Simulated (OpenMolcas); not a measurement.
# Run report: C₃H₅B (charge −1), excited-state calculation (part 2 of 3)

C₃H₅B, charge −1, multiplicity 2, SMILES B[C-]1[CH]C1; CASSCF/ANO-XS-VDZ (OpenMolcas 26.06). The geometry comes from this level: GFN2-xTB. The settings are looser than a standard set-up, so the numbers are not reference values.

Geometry of the input (Å):
```
B  -1.0218  1.2488  0.3538
C  -0.0361  0.2618  -0.0806
C  1.0917  -0.1494  -0.7701
C  0.3116  -1.2067  -0.0689
H  -0.9132  2.4166  0.0722
H  -1.9769  0.9481  1.0292
H  2.1481  0.0820  -0.7434
H  -0.2590  -1.9325  -0.6654
H  0.6556  -1.6686  0.8732
```

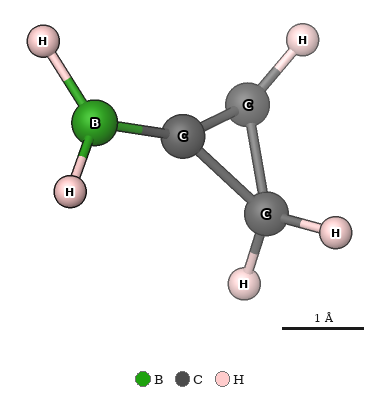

Fig. 1: The structure as given in the input (ball-and-stick view, seen at a tilt).

Log, continued:
```
          iter iter root      energy       change     param      element    value   shift minimum  type update hh:mm:ss
 Nr of preliminary CI iterations:   1
        1   1  101    0  -140.70333587    0.00E+00   1.25E-01*  16  24 1  7.30E-02*  0.14   0.00    SX    NO    0:00:00
        2   1   22    0  -140.73802751   -3.47E-02*  5.46E-02   16  24 1  3.30E-02*  0.14   0.00    SX    NO    0:00:00
        3   1   20    0  -140.74725440   -9.23E-03*  2.93E-02   16  24 1  1.67E-02*  0.14   0.00    SX    NO    0:00:00
        4   1   13    0  -140.75053298   -3.28E-03*  1.96E-02   16  24 1  8.30E-03*  0.14   0.00    SX    NO    0:00:00
        5   1   13    0  -140.75202810   -1.50E-03*  2.58E-02    9  14 1 -5.56E-03*  0.14   2.50    LS   YES    0:00:00
        6   1   12    0  -140.75323105   -1.20E-03*  2.15E-02    9  14 1 -4.68E-03*  0.13   1.93    LS   YES    0:00:00
        7   1   11    0  -140.75355538   -3.24E-04* -1.83E-02   13  17 1  4.47E-03*  0.13   1.03    QN   YES    0:00:00
        8   1   11    0  -140.75400499   -4.50E-04* -2.51E-02   16  24 1 -3.41E-03*  0.13   2.50    LS   YES    0:00:00
        9   1   12    0  -140.75432270   -3.18E-04*  2.85E-02   13  17 1 -5.65E-03*  0.13   1.35    QN   YES    0:00:00
       10   1   12    0  -140.75463102   -3.08E-04* -1.61E-02   16  31 1  1.42E-03*  0.13   1.36    QN   YES    0:00:00
       11   1   11    0  -140.75473245   -1.01E-04*  1.36E-02   16  19 1  1.20E-03*  0.13   1.77    QN   YES    0:00:00
       12   1   11    0  -140.75480402   -7.16E-05* -6.34E-03   16  19 1  1.05E-03*  0.13   1.42    QN   YES    0:00:00
       13   1   11    0  -140.75483189   -2.79E-05* -6.10E-03   16  32 1  6.88E-04*  0.13   1.61    QN   YES    0:00:00
       14   1   10    0  -140.75484610   -1.42E-05*  2.74E-03   13  17 1  3.47E-04*  0.13   1.31    QN   YES    0:00:00
       15   1   10    0  -140.75485062   -4.51E-06*  1.00E-03   16  34 1  1.89E-04*  0.13   1.26    QN   YES    0:00:00
       16   1    9    0  -140.75485206   -1.44E-06*  5.02E-04   16  34 1  9.71E-05   0.13   1.16    QN   YES    0:00:00
       17   1    8    0  -140.75485236   -3.05E-07* -2.97E-04   16  24 1  7.68E-05   0.13   1.33    QN   YES    0:00:00
       18   1    8    0  -140.75485245   -8.87E-08* -1.01E-04   16  24 1  2.99E-05   0.13   1.19    QN   YES    0:00:00
       19   1    7    0  -140.75485247   -1.96E-08*  1.01E-04   13  14 1  1.68E-05   0.13   1.46    QN   YES    0:00:00
       20   1    7    0  -140.75485248   -8.16E-09  -9.42E-05   13  17 1 -1.22E-05   0.13   1.59    QN   YES    0:00:00
      Convergence after 20 iterations
       21   1    7    0  -140.75485248   -4.52E-09  -9.42E-05   16  24 1 -1.11E-05   0.13   1.59    QN   YES    0:00:00

      ************************************************************************************************************************
                                                      Wave function printout:
                       occupation of active orbitals, and spin coupling of open shells (u,d: Spin up or down)
      ************************************************************************************************************************

      Note: transformation to natural orbitals
      has been made, which may change the order of the CSFs.

      printout of CI-coefficients larger than  0.05 for root  1
      energy=    -140.995579
      conf/sym  111     Coeff  Weight
             1  2u0   0.95325 0.90868
             2  u20  -0.11825 0.01398
             3  20u   0.19232 0.03699
             4  udu   0.16258 0.02643
             5  02u  -0.06754 0.00456
             6  uud  -0.06082 0.00370
             8  0u2   0.06105 0.00373

      printout of CI-coefficients larger than  0.05 for root  2
      energy=    -140.885137
      conf/sym  111     Coeff  Weight
             2  u20  -0.74558 0.55589
             3  20u  -0.57847 0.33463
             5  02u   0.11596 0.01345
             6  uud  -0.26048 0.06785
             7  u02   0.16550 0.02739

      printout of CI-coefficients larger than  0.05 for root  3
      energy=    -140.801980
      conf/sym  111     Coeff  Weight
             1  2u0  -0.25521 0.06513
             2  u20  -0.57785 0.33391
             3  20u   0.74325 0.55241
             4  udu   0.06057 0.00367
             5  02u  -0.18701 0.03497
             6  uud  -0.06375 0.00406
             7  u02   0.05470 0.00299
             8  0u2   0.05329 0.00284

      printout of CI-coefficients larger than  0.05 for root  4
      energy=    -140.689465
      conf/sym  111     Coeff  Weight
             1  2u0  -0.09478 0.00898
             2  u20   0.26448 0.06995
             3  20u   0.09239 0.00854
             4  udu   0.33514 0.11232
             5  02u   0.11362 0.01291
             6  uud  -0.88064 0.77553
             7  u02   0.10666 0.01138

      printout of CI-coefficients larger than  0.05 for root  5
      energy=    -140.620951
      conf/sym  111     Coeff  Weight
             1  2u0  -0.12217 0.01493
             3  20u  -0.13151 0.01729
             4  udu   0.91572 0.83854
             6  uud   0.33325 0.11106
             8  0u2   0.12671 0.01606

      printout of CI-coefficients larger than  0.05 for root  6
      energy=    -140.536003
      conf/sym  111     Coeff  Weight
             3  20u  -0.19098 0.03647
             4  udu   0.05261 0.00277
             5  02u  -0.73574 0.54131
             6  uud  -0.18051 0.03259
             7  u02  -0.61830 0.38229
             8  0u2  -0.05229 0.00273

      Natural orbitals and occupation numbers for root  1
      sym 1:   1.962259   1.000116   0.037626

      Natural orbitals and occupation numbers for root  2
      sym 1:   1.321736   1.252323   0.425940

      Natural orbitals and occupation numbers for root  3
      sym 1:   1.633122   0.870743   0.496135

      Natural orbitals and occupation numbers for root  4
      sym 1:   1.327804   1.034412   0.637784

      Natural orbitals and occupation numbers for root  5
      sym 1:   1.177336   0.838318   0.984347

      Natural orbitals and occupation numbers for root  6
      sym 1:   0.482112   1.054437   1.463451

      ************************************************************************************************************************
      *                                                    Final results                                                     *
      ************************************************************************************************************************

++    Final optimization conditions:
      ------------------------------

      Average CI energy                            -140.75485248
      RASSCF energy for state  6                   -140.53600257
      Super-CI energy                                -0.00000000
      RASSCF energy change                           -0.00000000
      Max change in MO coefficients              -2.327E-04
      Max non-diagonal density matrix element    -9.416E-05
      Maximum BLB matrix element                 -1.110E-05
      (orbital pair  16,  24 in symmetry   1)
      Norm of electronic gradient            1.761E-01
--

      Final state energy(ies):
      ------------------------

::    RASSCF root number  1 Total energy:   -140.99557888
::    RASSCF root number  2 Total energy:   -140.88513723
::    RASSCF root number  3 Total energy:   -140.80197973
::    RASSCF root number  4 Total energy:   -140.68946539
::    RASSCF root number  5 Total energy:   -140.62095108
::    RASSCF root number  6 Total energy:   -140.53600257
      Von Neumann Entropy (Root   1) =  0.63478

      Mulliken population analysis for root number:  1
      -----------------------------------------------

++    Molecular charges:
      ------------------

      Mulliken charges per centre
      ---------------------------

                B1      C2      C3      C4      H5      H6      H7      H8      H9
      Total    5.4473  6.0634  6.2873  6.4703  1.0568  1.0566  0.8725  0.8653  0.8804

      N-E     -0.4473 -0.0634 -0.2873 -0.4703 -0.0568 -0.0566  0.1275  0.1347  0.1196

      Total electronic charge=   29.000000

      Total            charge=   -1.000000
--

      Expectation values of various properties for root number:  1
      -----------------------------------------------------------

++    Molecular properties:
      ---------------------

      Charge (e):
                      =   -1.0000
      Dipole Moment (debye):
      Origin of the operator (angstrom)=    0.0924    0.0088   -0.1262
                   X=  2.5952E+00               Y= -2.7840E+00               Z= -2.4366E-01           Total=  3.8138E+00
      Center of Charge (angstrom)
                     X=   -0.44793371               Y=    0.58846174               Z=   -0.07549846
      Quadrupole Moment (debye*angstrom):
      Origin of the operator (angstrom)=    0.0924    0.0088   -0.1262
                  XX= -3.4840E+01              XY=  4.8724E+00              XZ=  2.9004E+00              YY= -3.7399E+01
                  YZ= -2.1280E+00              ZZ= -3.3971E+01
      In traceless form (debye*angstrom)
                  XX=  8.4470E-01              XY=  7.3086E+00              XZ=  4.3505E+00              YY= -2.9933E+00
                  YZ= -3.1920E+00              ZZ=  2.1486E+00
--

      Mulliken spin population analysis for root number:  1
      ---------------------------------------------------

++    Molecular charges:
      ------------------

      Mulliken spin population per centre
      ---------------------------

                B1      C2      C3      C4      H5      H6      H7      H8      H9
      Total    0.4530  0.0152  0.5088  0.0220  0.0018  0.0008 -0.0011 -0.0016  0.0011

      Total electronic spin=    1.000000
--

      LoProp population analysis for root number:  1
      -----------------------------------------------

++    LoProp analysis:
      ----------------

++    Static properties:
      ------------------

      LoProp Charges per center

                   B1       C2       C3       C4       H5       H6       H7       H8       H9
      Nuclear      5.0000   6.0000   6.0000   6.0000   1.0000   1.0000   1.0000   1.0000   1.0000
      Electronic  -5.3712  -6.1874  -6.3337  -6.3212  -1.0457  -1.0466  -0.8715  -0.9061  -0.9166

      Total       -0.3712  -0.1874  -0.3337  -0.3212  -0.0457  -0.0466   0.1285   0.0939   0.0834
--

      Natural Bond Order analysis for root number:  1

++    Natural Bond Order analysis
      ---------------------------
      Based on LoProp computed density
      -------------------------------------------------------------------------------------
      Atom A       Atom B       Bond Order
      -------------------------------------------------------------------------------------
      NBO located      0.996 non-bonded electrons on atom B1
      NBO located      1.003 non-bonded electrons on atom C2
      NBO located      1.003 non-bonded electrons on atom C3
      NBO located      1.004 non-bonded electrons on atom C4
      The remaining   12.912 electrons are to be considered as diffuse
--

--

      Von Neumann Entropy (Root   2) =  1.29301

      Mulliken population analysis for root number:  2
      -----------------------------------------------

++    Molecular charges:
      ------------------

      Mulliken charges per centre
      ---------------------------

                B1      C2      C3      C4      H5      H6      H7      H8      H9
      Total    5.6396  5.9165  6.2598  6.4276  1.0519  1.0546  0.9103  0.8601  0.8796

      N-E     -0.6396  0.0835 -0.2598 -0.4276 -0.0519 -0.0546  0.0897  0.1399  0.1204

      Total electronic charge=   29.000000

      Total            charge=   -1.000000
--

      Expectation values of various properties for root number:  2
      -----------------------------------------------------------

++    Molecular properties:
      ---------------------

      Charge (e):
                      =   -1.0000
      Dipole Moment (debye):
      Origin of the operator (angstrom)=    0.0924    0.0088   -0.1262
                   X=  3.3926E+00               Y= -4.1828E+00               Z= -6.1348E-01           Total=  5.4205E+00
      Center of Charge (angstrom)
                     X=   -0.61393462               Y=    0.87967281               Z=    0.00149784
      Quadrupole Moment (debye*angstrom):
      Origin of the operator (angstrom)=    0.0924    0.0088   -0.1262
                  XX= -3.8508E+01              XY=  6.6128E+00              XZ=  3.4218E+00              YY= -3.9065E+01
                  YZ= -2.9949E+00              ZZ= -3.5630E+01
      In traceless form (debye*angstrom)
                  XX= -1.1607E+00              XY=  9.9193E+00              XZ=  5.1328E+00              YY= -1.9958E+00
                  YZ= -4.4923E+00              ZZ=  3.1565E+00
--

      Mulliken spin population analysis for root number:  2
      ---------------------------------------------------

++    Molecular charges:
      ------------------

      Mulliken spin population per centre
      ---------------------------

                B1      C2      C3      C4      H5      H6      H7      H8      H9
      Total    0.1268  0.5777  0.0939  0.0428  0.0036  0.0016  0.0591  0.0578  0.0367

      Total electronic spin=    1.000000
--

      LoProp population analysis for root number:  2
      -----------------------------------------------

++    LoProp analysis:
      ----------------

++    Static properties:
      ------------------

      LoProp Charges per center

                   B1       C2       C3       C4       H5       H6       H7       H8       H9
      Nuclear      5.0000   6.0000   6.0000   6.0000   1.0000   1.0000   1.0000   1.0000   1.0000
      Electronic  -5.5560  -6.0476  -6.3236  -6.2784  -1.0413  -1.0444  -0.9004  -0.8963  -0.9119

      Total       -0.5560  -0.0476  -0.3236  -0.2784  -0.0413  -0.0444   0.0996   0.1037   0.0881
--

      Natural Bond Order analysis for root number:  2
```

The OpenMolcas run behind this (9 atoms in its input) took 9 s of wall time on one thread of AMD EPYC 7R43 (Zen 3). The command was `pymolcas step2.inp > step2.log`. The host was shared, so the time is rough.
